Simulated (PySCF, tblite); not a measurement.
**CHNOZn, a small molecule taken as a stand-in for a surface group (zinc hydroxide): infrared bands, NMR shifts, spin-spin couplings and core binding energies**

Wanted: the infrared bands, NMR shifts, spin-spin couplings and core binding energies for `N#[C][Zn][OH]`.

Computed with tblite 0.8.0 and PySCF 2.14.0; each step states its level. No surroundings beyond the atoms listed, unless a continuum is named. Atoms count from 0, parts from 1.

## (1) Starting point

5 atoms, charge 0, multiplicity 1; geometry: distance geometry start.

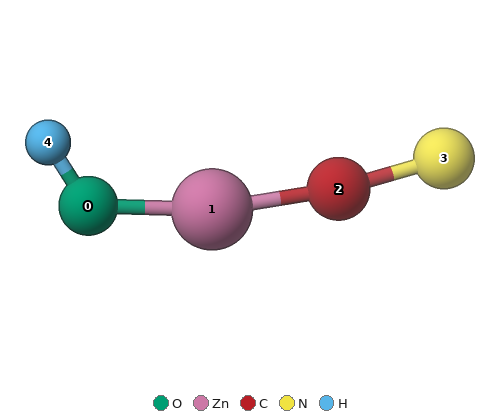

The starting geometry (oxygen teal, zinc pink, carbon red, nitrogen yellow, hydrogen blue), atoms numbered.

## (2) Relaxing the cluster with GFN2-xTB

What the job is given:

```
{"job": {"kind": "relax", "xc": "GFN2-xTB", "basis": "xTB"}, "charge": 0, "multiplicity": 1}
O     -0.024056     1.361992    -1.270982
Zn    -0.977425     0.149216    -0.789292
C     -2.023772    -0.923455    -0.035512
N     -2.877965    -1.757651     0.787490
H     -0.051086     2.274240    -0.893956
```

Level: GFN2-xTB geometry optimisation, gas phase.

Command:

```console
OMP_NUM_THREADS=1 python cluster_run.py task.json out
```

One launch serves the whole session: the jobs run in the order shown.

The log of the run:

```text
step      E/eV     max force
  0    -271.36822   19.993
  1    -274.93906    6.232
  2    -274.44318   17.066
  3    -275.12904    2.231
  4    -275.15284    0.887
  5    -275.16773    0.980
  6    -275.17832    1.064
  7    -275.19293    0.452
  8    -275.19560    0.171
  9    -275.19781    0.251
 10    -275.20193    0.567
 11    -275.20921    0.840
 12    -275.22140    0.997
 13    -275.23679    0.821
 14    -275.26003    0.526
 15    -275.27053    0.515
 16    -275.27172    0.775
 17    -275.27900    0.308
 18    -275.28473    0.281
 19    -275.30342    1.434
 20    -275.31208    0.975
 21    -275.32348    0.840
 22    -275.32833    0.789
 23    -275.33257    0.236
 24    -275.33383    0.213
 25    -275.33542    0.157
 26    -275.33859    0.157
 27    -275.34031    0.134
 28    -275.34148    0.101
 29    -275.34194    0.076
 30    -275.34217    0.133
 31    -275.34244    0.132
 32    -275.34285    0.154
 33    -275.34321    0.090
 34    -275.34338    0.039
 35    -275.34343    0.027
 36    -275.34346    0.026
 37    -275.34352    0.047
 38    -275.34363    0.048
 39    -275.34377    0.073
 40    -275.34388    0.045
 41    -275.34393    0.042
 42    -275.34395    0.022
 43    -275.34398    0.020
 44    -275.34404    0.032
 45    -275.34412    0.036
 46    -275.34416    0.021
 47    -275.34417    0.005
```

Relaxation path:

| step | energy from step 0 (eV) | largest force (eV/Å) |
| --- | --- | --- |
| 0 | 0.0000 | 19.9933 |
| 2 | -3.0750 | 17.0666 |
| 4 | -3.7846 | 0.8866 |
| 6 | -3.8101 | 1.0640 |
| 8 | -3.8274 | 0.1706 |
| 10 | -3.8337 | 0.5675 |
| 12 | -3.8532 | 0.9967 |
| 14 | -3.8918 | 0.5262 |
| 16 | -3.9035 | 0.7753 |
| 18 | -3.9165 | 0.2808 |
| 20 | -3.9439 | 0.9742 |
| 22 | -3.9601 | 0.7894 |
| 24 | -3.9656 | 0.2128 |
| 26 | -3.9704 | 0.1575 |
| 28 | -3.9733 | 0.1008 |
| 30 | -3.9740 | 0.1330 |
| 32 | -3.9746 | 0.1543 |
| 34 | -3.9752 | 0.0392 |
| 36 | -3.9752 | 0.0264 |
| 38 | -3.9754 | 0.0472 |
| 40 | -3.9757 | 0.0448 |
| 42 | -3.9757 | 0.0218 |
| 44 | -3.9758 | 0.0314 |
| 46 | -3.9759 | 0.0212 |
| 47 | -3.9760 | 0.0047 |

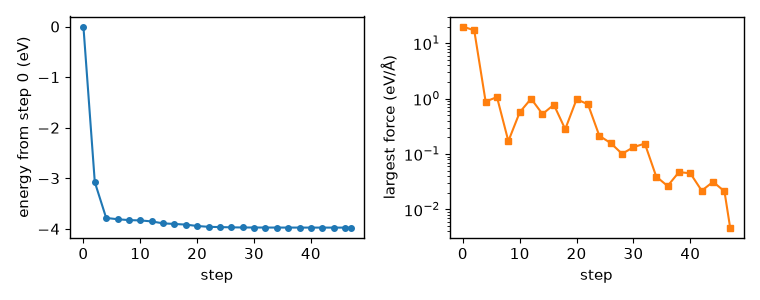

Energy and largest force along the relaxation.

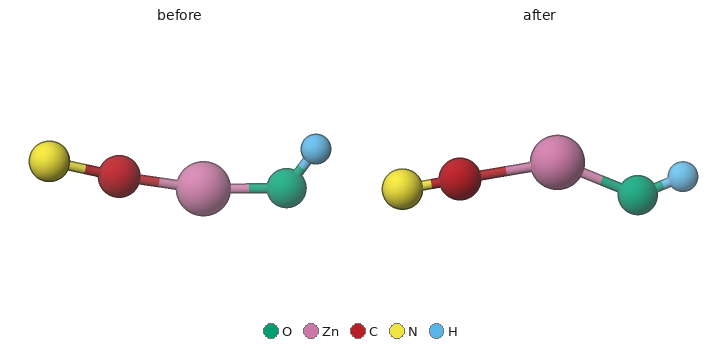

The geometry before (left) and after (right).

Distances of close pairs at the start and the end, largest changes first:

```csv
bond,before (Å),after (Å),change (Å)
C2–N3,1.450,1.140,-0.310
Zn1–C2,1.677,1.929,+0.251
O0–Zn1,1.616,1.692,+0.076
O0–H4,0.987,0.951,-0.036
```

## (3) Harmonic vibrations: GFN2-xTB

What the job is given:

```
{"job": {"kind": "ir", "xc": "GFN2-xTB", "basis": "xTB"}, "charge": 0, "multiplicity": 1}
O      1.183621     1.114122    -0.707857
Zn    -0.126575     0.368626     0.060199
C     -0.998149    -1.262661     0.606964
N     -1.509053    -2.229830     0.927678
H      1.450156     2.009743    -0.886985
```

Method: GFN2-xTB harmonic vibrations, gas phase.

The log of the run:

```text
mode    cm-1     km/mol
  1      74.9      7.50
  2     224.2     52.75
  3     263.3      1.38
  4     318.2     93.73
  5     364.2      7.64
  6     509.2    112.13
  7     589.1    133.83
  8    2359.5    100.34
  9    3731.7     24.39
```

The strongest bands and the atoms that carry them:

```
cm⁻¹  km/mol                       atoms
 224    52.8   C2 48 %, H4 29 %, N3 21 %
 318    93.7            H4 66 %, C2 25 %
 509   112.1  O0 51 %, Zn1 25 %, H4 14 %
 589   133.8            H4 77 %, O0 17 %
2360   100.3            C2 56 %, N3 44 %
3732    24.4                     H4 94 %
```

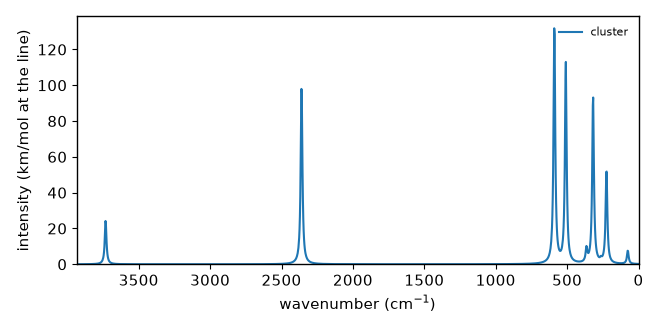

Infrared spectrum, unscaled, lines 14 cm⁻¹ wide.

## (4) Relaxing the molecule at PBE0-D3(BJ)/def2-SVP

What the job is given:

```
{"job": {"xc": "PBE0", "basis": "def2-SVP", "d3": "d3bj", "grid": 1, "kind": "geom"}, "charge": 0, "multiplicity": 1}
O      1.183621     1.114122    -0.707857
Zn    -0.126575     0.368626     0.060199
C     -0.998149    -1.262661     0.606964
N     -1.509053    -2.229830     0.927678
H      1.450156     2.009743    -0.886985
```

The log of the run:

```text
step   0  E = -1947.24349596  max force = 0.059151
step   1  E = -1947.25053316  max force = 0.009518
step   2  E = -1947.25225950  max force = 0.003873
step   3  E = -1947.25417001  max force = 0.006579
step   4  E = -1947.25446423  max force = 0.003721
step   5  E = -1947.25455515  max force = 0.000451
step   6  E = -1947.25455983  max force = 0.000375
step   7  E = -1947.25457008  max force = 0.000608
step   8  E = -1947.25457362  max force = 0.000374
optimisation converged
```

It took 18 s on 1 thread of Arm Neoverse V1, shared host; peak memory 0.33 GiB.

Step by step:

```
step  energy from step 0 (eV)  largest force component (eV/Å)
   0                   0.0000                          3.0417
   1                  -0.1915                          0.4894
   2                  -0.2385                          0.1992
   3                  -0.2905                          0.3383
   4                  -0.2985                          0.1913
   5                  -0.3009                          0.0232
   6                  -0.3011                          0.0193
   7                  -0.3013                          0.0313
   8                  -0.3014                          0.0192
```

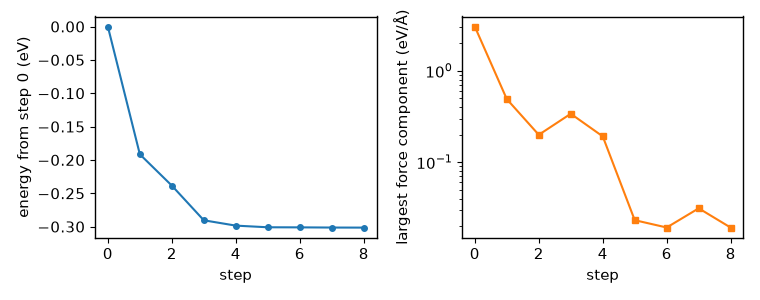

Energy and force, step by step.

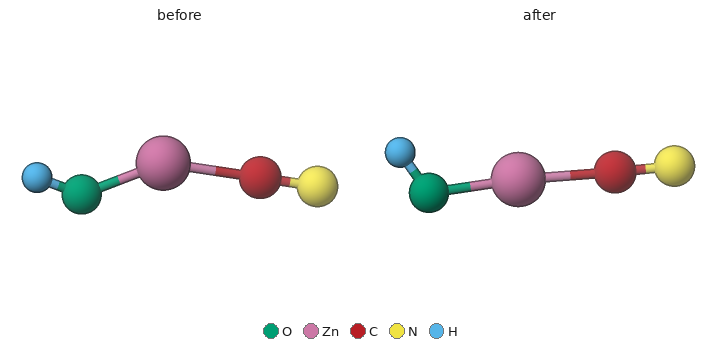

Before and after, at one scale.

Distances of close pairs at the start and the end, largest changes first:

```csv
bond,before (Å),after (Å),change (Å)
O0–Zn1,1.692,1.759,+0.067
Zn1–C2,1.929,1.891,-0.038
C2–N3,1.140,1.161,+0.021
O0–H4,0.951,0.962,+0.010
```

The final coordinates are the input of the step that follows.

| at the end point | value |
| --- | --- |
| rotational constants (GHz, main isotopes) | 734.5, 2.338, 2.331 |
| dipole moment (D) | 3.24 |

## (5) Shielding tensors: PBE0/pcSseg-1

What the job is given:

```
{"job": {"kind": "nmr", "xc": "PBE0", "basis": "pcSseg-1"}, "charge": 0, "multiplicity": 1}
O      1.267697     1.191448    -0.895066
Zn     0.159320     0.049371    -0.146616
C     -0.980408    -1.273426     0.578838
N     -1.689575    -2.066899     1.042470
H      1.242963     2.099510    -0.579623
```

Level: GIAO PBE0/pcSseg-1 NMR shielding, non-relativistic, gas phase.

The log of the run:

```text
coarse grid: 25392 points
cycle   1  E = -1947.1907700854  dE =  4.029e-02  |g| = 1.389e+00  |ddm| = 2.411e+00
cycle   2  E = -1946.1454439872  dE =  1.045e+00  |g| = 3.013e+00  |ddm| = 2.379e+00
cycle   3  E = -1947.4197543519  dE = -1.274e+00  |g| = 2.671e-01  |ddm| = 1.837e+00
cycle   4  E = -1947.4219960872  dE = -2.242e-03  |g| = 2.597e-01  |ddm| = 2.666e-01
cycle   5  E = -1947.4322751558  dE = -1.028e-02  |g| = 5.867e-02  |ddm| = 1.305e-01
cycle   6  E = -1947.4329446645  dE = -6.695e-04  |g| = 1.948e-02  |ddm| = 4.311e-02
cycle   7  E = -1947.4330143526  dE = -6.969e-05  |g| = 4.945e-03  |ddm| = 1.206e-02
cycle   8  E = -1947.4330185024  dE = -4.150e-06  |g| = 6.936e-04  |ddm| = 3.232e-03
final grid: 51824 points
cycle   9  E = -1947.4330007021  dE =  2.920e-08  |g| = 1.066e-03  |ddm| = 1.200e-03
cycle  10  E = -1947.4330004117  dE =  2.904e-07  |g| = 2.127e-03  |ddm| = 1.321e-03
cycle  11  E = -1947.4330008311  dE = -4.194e-07  |g| = 1.691e-04  |ddm| = 7.537e-04
cycle  12  E = -1947.4330008366  dE = -5.501e-09  |g| = 8.787e-05  |ddm| = 1.623e-04
cycle  13  E = -1947.4330008382  dE = -1.540e-09  |g| = 8.091e-06  |ddm| = 4.366e-05
cycle  14  E = -1947.4330008382  dE = -1.774e-11  |g| = 3.478e-06  |ddm| = 7.141e-06
converged SCF energy = -1947.4330008382

GIAO shielding tensors (ppm)
atom      isotropic    diamagn.    paramagn.     s11        s22        s33       span
  0 O      341.926     384.405     -42.478    311.285    339.312    375.181     63.895
  1 Zn    1691.645    2522.282    -830.637   1273.597   1293.866   2507.472   1233.875
  2 C       61.248     255.412    -194.164    -52.001    -51.915    287.660    339.661
  3 N     -106.859     337.884    -444.743   -332.640   -329.636    341.698    674.338
  4 H       30.515      30.568      -0.053     21.512     24.014     46.017     24.505
```

Run time: 6.5 s. Hardware: 1 thread of Arm Neoverse V1, shared host; peak memory 0.43 GiB.

The references, computed at this level on geometries of the same kind, shield at (ppm): 1H TMS 31.27, 13C TMS 184.4, 15N NH3 265.7, 17O H2O 334.6. Their shielding less the atom's gives the shift. The references are single molecules in the gas phase, so shifts against H2O, NH3, PH3, H3PO4 or CFCl3 are not on the usual liquid scales and can be off by tens of ppm.

```csv
atoms,environment,σ (ppm),δ (ppm)
C2,"carbon bonded to N, Zn",61.2,123.2
H4,hydrogen on an oxygen bonded to Zn,30.51,0.75
O0,"oxygen bonded to Zn, H",341.9,-7.4
Zn1,"Zn bonded to C, O",1692,–
N3,nitrogen bonded to C,-106.9,372.5
```

The run also stored atomic charges by several schemes (e):

| atoms | Mulliken | IAO | Hirshfeld | ESP fit |
| --- | --- | --- | --- | --- |
| O0 | -0.67 | -1.07 | -0.43 | -0.77 |
| Zn1 | 0.76 | 1.39 | 0.63 | 0.85 |
| C2 | -0.12 | -0.46 | -0.12 | -0.11 |
| N3 | -0.21 | -0.21 | -0.22 | -0.32 |

ESP fit charges:

```
atom  value (e)
  O0      -0.77
 Zn1       0.85
  C2      -0.11
  N3      -0.32
  H4       0.35
```

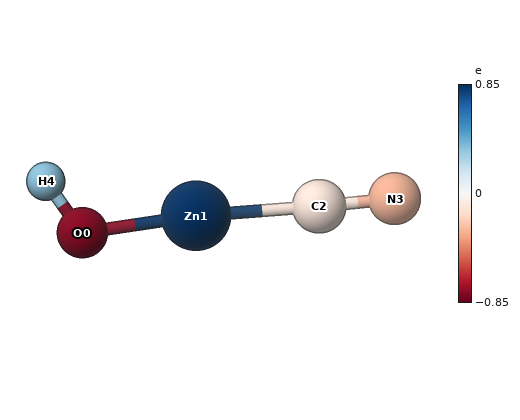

ESP fit charges, as colours on the atoms.

Mayer bond orders: O0–Zn1 0.90, Zn1–C2 0.90, C2–N3 2.94.

(Part 1 of 2 ends here.)
